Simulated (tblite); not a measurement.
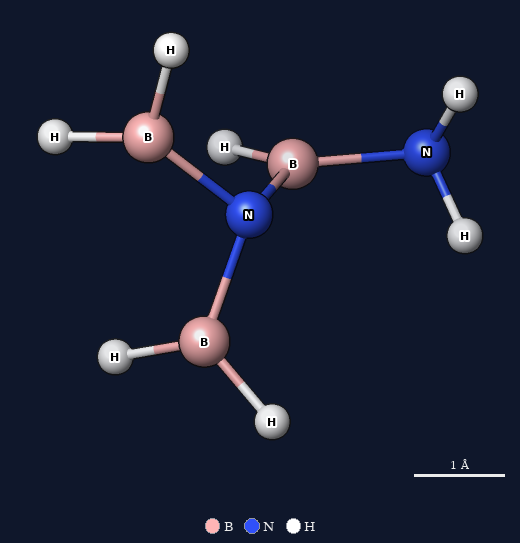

Figure 1. The structure as given in the input (ball-and-stick view, seen at a tilt).

## Geometry relaxation, with input and output: B₃N₂H₇ (part 1 of 2)

B₃N₂H₇, SMILES BN(B)BN, computed with GFN2-xTB geometry optimisation, gas phase (tblite 0.8.0).

It belongs to a series of runs on one base structure; here: H on B replaced by NH2.

Log:
```
step      E/eV     max force
  0    -356.64574    1.985
  1    -356.87957    1.278
  2    -357.08806    1.171
  3    -357.14150    0.610
  4    -357.21327    0.630
  5    -357.24505    0.775
  6    -357.34144    0.848
  7    -357.39614    0.942
  8    -357.49696    1.248
  9    -357.60966    1.124
 10    -357.74904    1.427
 11    -357.88558    1.274
 12    -358.00906    0.678
 13    -358.10762    0.776
 14    -358.23492    0.888
 15    -358.34892    1.033
 16    -358.37764    2.102
 17    -358.51260    1.047
 18    -358.61812    1.315
 19    -358.73415    0.922
 20    -358.90279    2.319
 21    -358.98894    1.093
 22    -359.06234    0.835
 23    -359.12889    0.776
 24    -359.23726    0.787
 25    -359.30642    0.799
 26    -359.34391    0.613
 27    -359.35855    0.538
 28    -359.37636    0.349
 29    -359.39860    0.482
 30    -359.41325    0.331
 31    -359.42949    0.318
 32    -359.44420    0.328
 33    -359.46125    0.418
 34    -359.48130    0.512
 35    -359.49811    0.331
 36    -359.51088    0.238
 37    -359.51755    0.264
 38    -359.52240    0.224
 39    -359.52952    0.195
 40    -359.53574    0.106
 41    -359.53773    0.133
 42    -359.53888    0.095
 43    -359.54040    0.097
 44    -359.54274    0.088
 45    -359.54516    0.098
 46    -359.54685    0.110
 47    -359.54805    0.135
 48    -359.54943    0.151
 49    -359.55105    0.151
 50    -359.55271    0.118
 51    -359.55393    0.097
 52    -359.55464    0.075
 53    -359.55514    0.054
 54    -359.55560    0.050
 55    -359.55608    0.052
 56    -359.55646    0.054
 57    -359.55677    0.046
 58    -359.55704    0.041
 59    -359.55726    0.035
 60    -359.55748    0.038
 61    -359.55775    0.039
 62    -359.55808    0.050
 63    -359.55842    0.049
 64    -359.55869    0.044
 65    -359.55890    0.045
 66    -359.55909    0.043
 67    -359.55929    0.036
 68    -359.55946    0.034
 69    -359.55958    0.024
 70    -359.55965    0.025
 71    -359.55973    0.025
 72    -359.55982    0.030
 73    -359.55993    0.028
 74    -359.56000    0.027
 75    -359.56006    0.031
 76    -359.56016    0.033
 77    -359.56035    0.048
 78    -359.56072    0.068
 79    -359.56121    0.066
 80    -359.56165    0.048
 81    -359.56187    0.031
 82    -359.56197    0.031
 83    -359.56210    0.037
 84    -359.56224    0.034
 85    -359.56236    0.022
 86    -359.56242    0.021
 87    -359.56249    0.026
 88    -359.56261    0.040
 89    -359.56280    0.044
 90    -359.56303    0.042
 91    -359.56320    0.049
 92    -359.56332    0.031
 93    -359.56344    0.028
 94    -359.56359    0.029
 95    -359.56371    0.017
 96    -359.56375    0.010
 97    -359.56376    0.007
```

Trajectory as extended XYZ (Å, eV, eV/Å), 18 of the 98 frames kept, from step=0 to step=97:
```
12
Properties=species:S:1:pos:R:3:forces:R:3 step=0 energy=-356.64574
B    -1.1869   -1.0804    0.6235    1.4600   0.7600  -0.8340
N    -0.3684    0.2061    0.5660   -1.0360  -0.4620  -1.5640
B    -1.2166    1.3329    0.0317    1.2970  -0.6020  -0.5440
B     0.8047   -0.0164   -0.3892    0.6080  -0.4630   1.8320
N     2.2101   -0.2100    0.1774   -1.7230   0.4240   0.1980
H    -0.8836   -1.9317    1.3750   -0.0310   0.3310   0.2380
H    -1.8123   -1.4197   -0.3297   -0.3170   0.3790   0.4880
H    -0.9278    2.4545    0.3003   -0.1440  -0.4430   0.3300
H    -1.8421    1.1816   -0.9679   -0.3110  -0.0930   0.5650
H     0.6097   -0.1966   -1.5327    0.1210   0.2810   0.0270
H     2.1652   -0.9830    0.8697    0.1700   0.8410  -0.4620
H     2.4492    0.6620    0.6910   -0.0930  -0.9530  -0.2740
12
Properties=species:S:1:pos:R:3:forces:R:3 step=6 energy=-357.34144
B    -1.0810   -1.1069    0.5033   -0.4710   0.4660   0.2270
N    -0.4237    0.1730    0.3988    0.0600  -0.1990  -0.5790
B    -1.1375    1.3083   -0.1247   -0.5100  -0.1960   0.4220
B     0.8091   -0.0686   -0.3342    0.6660   0.1900   0.4900
N     2.1359   -0.2116    0.2312   -0.0130  -0.1490   0.0180
H    -0.8102   -1.8134    1.3962    0.2730  -0.1820  -0.1610
H    -1.9646   -1.3420   -0.2373   -0.1750  -0.0780   0.2410
H    -0.8933    2.3429    0.3831    0.0680  -0.0310  -0.2690
H    -2.0007    1.1637   -0.9039   -0.1110   0.1450   0.0290
H     0.6912   -0.1044   -1.4881    0.2410   0.1500  -0.6150
H     2.2099   -0.9684    0.8952    0.0320  -0.0080   0.2040
H     2.4662    0.6268    0.6957   -0.0590  -0.1080  -0.0070
12
Properties=species:S:1:pos:R:3:forces:R:3 step=11 energy=-357.88558
B    -1.1849   -1.0386    0.5028    0.2870  -0.3120  -0.1380
N    -0.4458    0.0803    0.0352   -0.1530  -0.0890   0.1130
B    -1.2826    1.2271   -0.1437    0.3490  -0.0820  -0.3180
B     0.9573   -0.0355   -0.3555   -0.7700  -0.0520  -1.0140
N     2.1842   -0.2977    0.3389   -0.1450   0.0680   0.0910
H    -0.6174   -1.7216    1.3008   -0.3870  -0.0560  -0.3790
H    -2.2350   -1.2805   -0.0086    0.2700   0.1170   0.6230
H    -0.8273    2.1980    0.3523   -0.2930   0.1380  -0.2650
H    -2.2610    1.2021   -0.8156    0.1730  -0.0230   0.5440
H     0.9503    0.0831   -1.5697    0.6480   0.2270   0.6210
H     2.2686   -1.0021    1.0578   -0.3400   0.0950   0.1340
H     2.4949    0.5847    0.7207    0.3620  -0.0310  -0.0120
12
Properties=species:S:1:pos:R:3:forces:R:3 step=17 energy=-358.51260
B    -1.1962   -1.0920    0.3682    0.0170   0.0030   0.6460
N    -0.5119   -0.0981   -0.3524    0.6450   0.4270  -0.3120
B    -1.2608    1.1226   -0.3279   -0.4110   0.0560   0.5990
B     0.9778   -0.0403   -0.5176    0.4690   0.7750   0.4880
N     1.9421   -0.2648    0.5008    0.2750   0.3990  -0.0620
H    -0.5555   -1.7477    1.0795    0.3050  -0.6270  -0.0390
H    -2.3527   -1.1266    0.5571   -0.0610   0.1100  -0.4180
H    -0.8511    2.1106    0.1683    0.5900  -0.0040  -0.4490
H    -2.4336    1.1735   -0.4340    0.1030  -0.4170  -0.3220
H     1.5243    0.4764   -1.4701   -0.8890  -0.1070   0.3420
H     2.0223   -0.9411    1.2468   -0.7000   0.2410   0.0210
H     2.6966    0.4270    0.5967   -0.3410  -0.8580  -0.4940
12
Properties=species:S:1:pos:R:3:forces:R:3 step=23 energy=-359.12889
B    -1.1119   -1.1076    0.4749   -0.5540  -0.2530  -0.1400
N    -0.4684   -0.0578   -0.2168    0.2460   0.0430   0.3080
B    -1.2320    1.1366   -0.2135   -0.5880   0.2520  -0.4390
B     0.9717    0.1141   -0.4526    0.2310  -0.0650  -0.1290
N     1.9196   -0.2099    0.5056   -0.5950  -0.2750  -0.0130
H    -0.5582   -1.9947    1.0189    0.2320   0.1450  -0.2050
H    -2.3054   -1.1151    0.5158    0.4420  -0.0020   0.0380
H    -0.7491    2.1995   -0.0227    0.0710  -0.2400  -0.1370
H    -2.3879    1.0559   -0.4479    0.1700   0.1340   0.2260
H     1.4077    0.5641   -1.4659   -0.4520   0.1070   0.2740
H     1.7107   -0.8367    1.2797    0.3770   0.6670  -0.1210
H     2.8045    0.2508    0.4398    0.4210  -0.5130   0.3390
12
Properties=species:S:1:pos:R:3:forces:R:3 step=29 energy=-359.39860
B    -1.0893   -1.1403    0.4533    0.0050  -0.1440   0.0720
N    -0.4655   -0.0296   -0.1547   -0.1550  -0.0170  -0.0060
B    -1.2603    1.1368   -0.2703   -0.0250   0.2080   0.0150
B     0.9644    0.1641   -0.4333   -0.0260  -0.0280   0.1370
N     1.8990   -0.1932    0.5115    0.3340  -0.1660   0.3060
H    -0.4783   -2.0546    0.8804    0.0580   0.1070  -0.1500
H    -2.2597   -1.1091    0.5821    0.1470  -0.1640   0.0000
H    -0.6985    2.1631   -0.1991   -0.1490   0.1720  -0.1920
H    -2.4224    1.0504   -0.3592   -0.0090   0.1210   0.0400
H     1.2969    0.7045   -1.4147    0.0310  -0.0530  -0.1040
H     1.6149   -0.6369    1.3733    0.1000   0.0220  -0.0730
H     2.8999   -0.0559    0.4461   -0.3120  -0.0580  -0.0460
12
Properties=species:S:1:pos:R:3:forces:R:3 step=34 energy=-359.48130
B    -1.0551   -1.1596    0.4413    0.1730   0.2100  -0.0370
N    -0.4867    0.0256   -0.0913    0.0580   0.2420   0.1030
B    -1.2758    1.1979   -0.2738   -0.0550  -0.0820  -0.0580
B     0.9604    0.1690   -0.3745   -0.1730   0.0910  -0.0040
N     1.9034   -0.2374    0.5566   -0.3560   0.1730  -0.3250
H    -0.3882   -2.0749    0.7278    0.2040  -0.0870  -0.0490
H    -2.1999   -1.2193    0.6344   -0.2400   0.0230  -0.0160
H    -0.7724    2.2480   -0.4202    0.1260  -0.0630  -0.0620
H    -2.4422    1.1389   -0.2790   -0.0910  -0.0920   0.1130
H     1.2435    0.6992   -1.3913    0.2080  -0.2550   0.1910
H     1.6180   -0.5659    1.4586    0.0010  -0.2330   0.1750
H     2.8960   -0.2222    0.4267    0.1460   0.0720  -0.0320
12
Properties=species:S:1:pos:R:3:forces:R:3 step=40 energy=-359.53574
B    -1.0383   -1.1337    0.4397   -0.0110  -0.0730   0.0310
N    -0.5040    0.0796   -0.0583   -0.0130  -0.0490  -0.0130
B    -1.3112    1.2247   -0.2841    0.0140   0.0570   0.0280
B     0.9381    0.1786   -0.3432    0.0190   0.0210  -0.0200
N     1.8779   -0.2465    0.5753    0.0130   0.0030   0.0470
H    -0.3236   -2.0432    0.6581   -0.0070   0.0430  -0.0270
H    -2.1892   -1.2479    0.6380    0.0430   0.0690  -0.0290
H    -0.7833    2.2522   -0.5045   -0.0620  -0.0410  -0.0750
H    -2.4799    1.1542   -0.2186    0.0620  -0.0160   0.0540
H     1.3087    0.6192   -1.3654   -0.0340   0.0160   0.0090
H     1.6370   -0.6294    1.4767    0.0340   0.0000  -0.0870
H     2.8688   -0.2084    0.4015   -0.0560  -0.0300   0.0820
12
Properties=species:S:1:pos:R:3:forces:R:3 step=46 energy=-359.54685
B    -1.0214   -1.1330    0.4350    0.0090   0.0510  -0.0200
N    -0.4987    0.0915   -0.0491    0.0060   0.0240   0.0120
B    -1.3137    1.2285   -0.2773   -0.0280  -0.0310  -0.0810
B     0.9407    0.1945   -0.3363    0.0200  -0.0200   0.0340
N     1.8636   -0.2400    0.5949   -0.0080  -0.0550   0.0020
H    -0.2934   -2.0436    0.5732   -0.0490  -0.0520   0.0330
H    -2.1644   -1.2301    0.6734    0.0300  -0.0130  -0.0040
H    -0.8229    2.2284   -0.6382    0.0340   0.0440  -0.0220
H    -2.4693    1.1611   -0.1191   -0.0560  -0.0010   0.0750
H     1.3233    0.6390   -1.3483   -0.0230   0.0290  -0.0550
H     1.6058   -0.6261    1.4884   -0.0140  -0.0300  -0.0270
H     2.8515   -0.2709    0.4188    0.0800   0.0530   0.0530
12
Properties=species:S:1:pos:R:3:forces:R:3 step=51 energy=-359.55393
B    -1.0171   -1.1255    0.4338   -0.0130  -0.0320   0.0040
N    -0.4872    0.0907   -0.0615   -0.0180  -0.0060  -0.0150
B    -1.3156    1.2193   -0.2915    0.0230   0.0470   0.0420
B     0.9531    0.1974   -0.3477    0.0060   0.0130   0.0020
N     1.8660   -0.2411    0.5931   -0.0490  -0.0490  -0.0370
H    -0.3212   -2.0608    0.5787    0.0300   0.0190   0.0030
H    -2.1578   -1.2057    0.6804   -0.0330  -0.0080   0.0050
H    -0.8342    2.2212   -0.6720   -0.0370  -0.0490  -0.0300
H    -2.4629    1.1513   -0.0609    0.0400   0.0290  -0.0200
H     1.3309    0.6575   -1.3586   -0.0110   0.0000   0.0510
H     1.5873   -0.6593    1.4654   -0.0250  -0.0030   0.0020
H     2.8600   -0.2458    0.4560    0.0880   0.0400  -0.0070
12
Properties=species:S:1:pos:R:3:forces:R:3 step=57 energy=-359.55677
B    -1.0167   -1.1242    0.4303    0.0150  -0.0190   0.0390
N    -0.4856    0.0951   -0.0572    0.0020  -0.0220  -0.0010
B    -1.3151    1.2223   -0.2880    0.0060  -0.0060  -0.0080
B     0.9554    0.1989   -0.3440    0.0040   0.0090  -0.0170
N     1.8665   -0.2566    0.5907   -0.0150  -0.0030  -0.0150
H    -0.3132   -2.0572    0.5603   -0.0200   0.0120   0.0020
H    -2.1559   -1.2027    0.6899    0.0040  -0.0170  -0.0110
H    -0.8570    2.2058   -0.7303    0.0350   0.0110  -0.0190
H    -2.4520    1.1670   -0.0173   -0.0200   0.0120   0.0040
H     1.3352    0.6662   -1.3491   -0.0060   0.0260   0.0250
H     1.5745   -0.6790    1.4570    0.0240  -0.0070   0.0030
H     2.8651   -0.2363    0.4731   -0.0290   0.0040  -0.0020
```

The GFN2-xTB geometry optimisation behind this (12 atoms in its input) took 0.88 s of wall time on one thread of Intel Xeon at 2.5 GHz, with a peak memory of 0.18 GiB. The host was shared with other jobs.
